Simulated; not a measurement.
# CHCuOS: what the fields show

```xyz
5

Cu    0.2437    0.0987   -0.0773
C     0.2301    0.1045    1.7106
O     0.2075    0.1026    2.8512
S     0.2856    0.1034   -2.2063
H    -0.9670   -0.4091   -2.2781
```

Geometry: r2SCAN-D4/def2-SVP.

All numbers below come from RKS PBE0-D4/def2-TZVP.

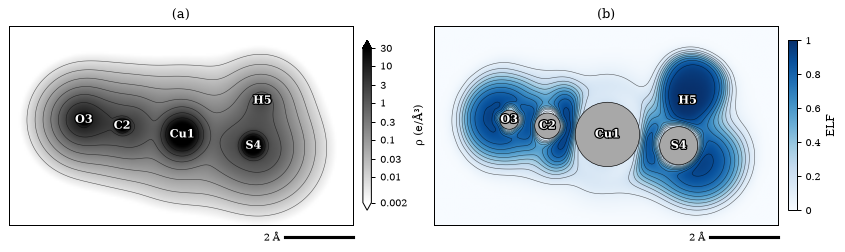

Figure 1. (a) electron density; (b) electron localisation function on the molecular plane. Grey discs cover the atomic cores in the ELF map.

Q: What do the fields say about this system?

A: The section cuts through Cu, C, O, S and H sites. C–O (1.14 Å): the density is about 4.1 e/Å³ at the midpoint; the ELF peaks at about 0.85 between the atoms (a multiple bond). C–Cu (1.79 Å): ρ is about 0.99 e/Å³ halfway; the ELF peaks at about 0.95 in the valence shell of C, 0.6 Å from its nucleus, and is about 0.25 at the midpoint. Cu–S (2.13 Å): ρ at the midpoint is about 0.74 e/Å³; the ELF peaks at about 0.85 in the valence shell of S, 0.9 Å from its nucleus, and is about 0.55 at the midpoint. S–H (1.36 Å): ρ at the midpoint is about 1.4 e/Å³; the ELF climbs to about 1 towards the hydrogen, as it does in any bond to H. The ELF also peaks beside O3, away from the bonds: lone-pair regions.

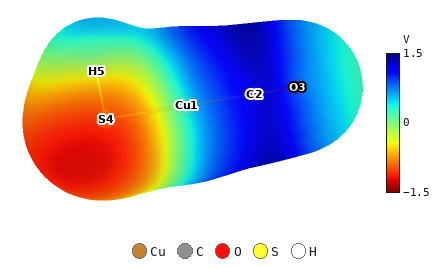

Figure 2. The molecular electrostatic potential painted on the density surface at 0.001 e/bohr³, seen at a tilt; red is negative and blue positive.

Q: Describe the electrostatic potential map.

A: The most negative region (about −1.3 V) lies over S4, the most positive (about +1.4 V) over Cu1 and C2.

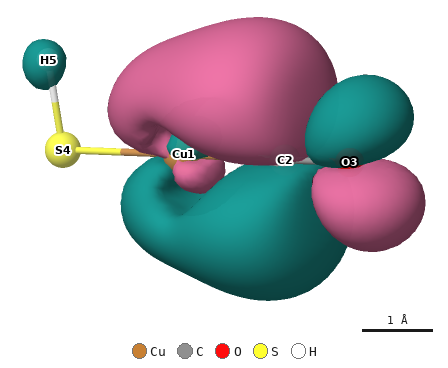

Figure 3. The LUMO at ±0.08 Å⁻³ᐟ² (teal and pink are the two phases), seen at a tilt.

Q: Describe this orbital and give its energy.

A: By Hirshfeld shares it lies mainly on C2 (about 50 %), O3 (about 25 %) and Cu1 (about 25 %); it is symmetric in the molecular plane (an in-plane orbital: σ, lone-pair or in-plane π type). Its energy is −2.52 eV.

Timing: the PBE0-D4/def2-TZVP single point behind this (5 atoms in its input) took 1.4 s (wall time) on 4 threads of Arm Neoverse V2. Command: `dft run in.yaml --threads 4 --pin off --events-out ev --progress --plain --max-ram 3916MiB`. The host was shared, so the time is rough. The program was a development build.
